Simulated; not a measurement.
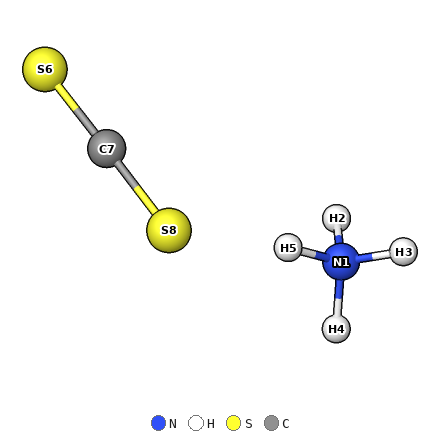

The system is the pair H₄N···CS₂, charge +1; the picture shows the reference structure. The turn is about an axis along (−0.92, 0.40, 0.00) in the frame of the relaxed pair, normal to the line between the partners. Coordinates scanned: (1) distance H5···S8; (2) turn of S6, C7, S8 about H5. The scan uses an 11 × 11 grid. Points are written as (first, second). All energies are given in kJ/mol relative to the lowest grid point. Level of theory: RHF/def2-SVPD.

Its coordinates:

```csv
atom,x (Å),y (Å),z (Å)
N,-0.0243,-0.0385,-1.5646
H,0.3731,0.8882,-1.6650
H,0.5839,-0.7161,-2.0099
H,-0.9370,-0.0632,-2.0047
H,-0.1192,-0.2675,-0.5717
S,0.5477,1.2211,3.4887
C,0.0491,0.0839,2.6047
S,-0.4732,-1.1078,1.7225
```

Range: distance H5···S8 from 2.074 to 4.674 Å; turn of S6, C7, S8 about H5 from −90 to 90°.

> What will the energy surface look like?

The lowest grid point is at (2.556 Å, 0°). It is the only kind of minimum in the scanned range. The highest grid point, (2.074 Å, −90°), lies 254.3 kJ/mol above the lowest. Round the minimum the two coordinates are weakly coupled (coupling 0.08 in units of the two stiffnesses).

| turn of S6, C7, S8 about H5 ↓, distance H5···S8 → | 2.074 | 2.177 | 2.347 | 2.556 | 2.795 | 3.059 | 3.345 | 3.652 | 3.976 | 4.317 | 4.674 |
| --- | --- | --- | --- | --- | --- | --- | --- | --- | --- | --- | --- |
| 90 | 232.8 | 170.6 | 100.6 | 51.3 | 23.6 | 11.6 | 8.8 | 10.3 | 13.3 | 16.4 | 19.0 |
| 72 | 91.9 | 65.3 | 36.8 | 18.6 | 10.4 | 8.7 | 10.4 | 13.1 | 16.0 | 18.7 | 20.8 |
| 54 | 43.4 | 29.5 | 15.7 | 8.3 | 6.6 | 8.3 | 11.3 | 14.6 | 17.4 | 19.8 | 21.8 |
| 36 | 22.9 | 14.2 | 6.4 | 3.5 | 4.6 | 7.8 | 11.7 | 15.2 | 18.1 | 20.4 | 22.2 |
| 18 | 13.5 | 7.0 | 1.8 | 0.9 | 3.3 | 7.4 | 11.6 | 15.4 | 18.3 | 20.5 | 22.3 |
| 0 | 11.2 | 5.1 | 0.5 | 0.0 | 2.7 | 7.0 | 11.4 | 15.2 | 18.2 | 20.5 | 22.3 |
| −18 | 15.2 | 8.1 | 2.1 | 0.7 | 2.9 | 6.9 | 11.1 | 14.9 | 17.9 | 20.2 | 22.1 |
| −36 | 27.2 | 17.0 | 7.4 | 3.3 | 3.8 | 6.8 | 10.6 | 14.2 | 17.2 | 19.7 | 21.7 |
| −54 | 52.4 | 35.8 | 18.6 | 8.8 | 5.7 | 6.7 | 9.7 | 13.0 | 16.2 | 18.8 | 20.9 |
| −72 | 108.4 | 77.9 | 44.1 | 21.5 | 10.4 | 7.2 | 8.3 | 11.1 | 14.2 | 17.2 | 19.6 |
| −90 | 254.3 | 190.6 | 115.8 | 60.4 | 27.7 | 12.3 | 7.6 | 8.3 | 11.1 | 14.4 | 17.4 |

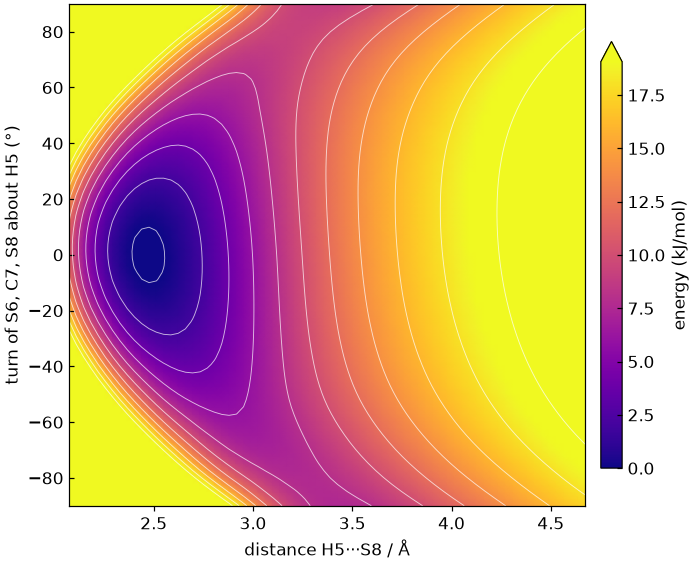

The picture shows a smooth colour map with a few white contour lines, one colour for all values above the top of the scale. Between grid points the surface is interpolated.

The whole map (121 points run) took 14 min on 1 thread of AMD EPYC (Zen 3) (shared host).
